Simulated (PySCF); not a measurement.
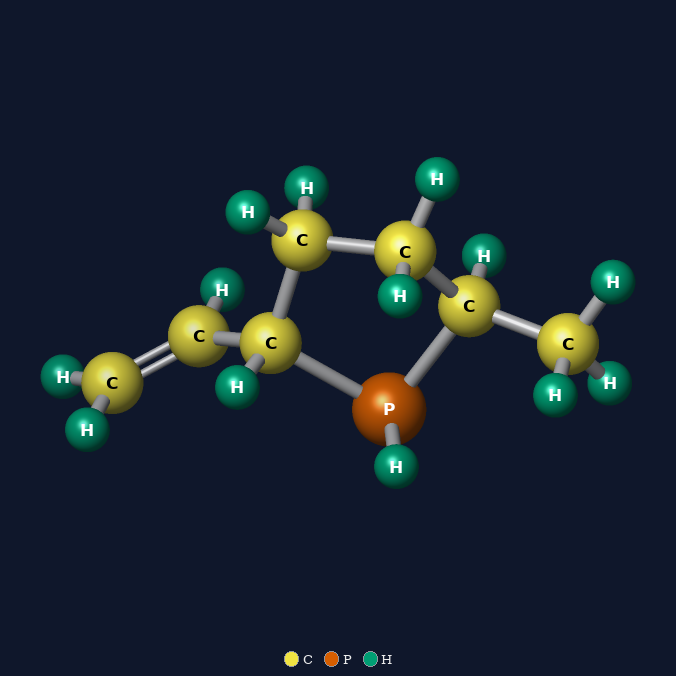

The computed structure is the end point of a GFN2-xTB optimisation. No frequency run is at hand to confirm it as a minimum. Method: PBE0/pcSseg-1, gas phase (PySCF 2.14.0).

**What is the dipole moment?**

1.61 D.

**What is the HOMO energy (Kohn–Sham orbital)?**

−6.88 eV.

**Estimate the LUMO energy (Kohn–Sham orbital).**

0.29 eV.

The geometry is semi-empirical. Around P such bond lengths and angles can be off by a tenth of an ångström or more and by several degrees, and values that hang on the shape move with them.

Run time: the PBE0/pcSseg-1 NMR shielding run behind this (21 atoms in its input) took 26 s on one thread of Intel Xeon 6975P-C, with a peak memory of 1 GiB. The host was shared, so the time is rough.
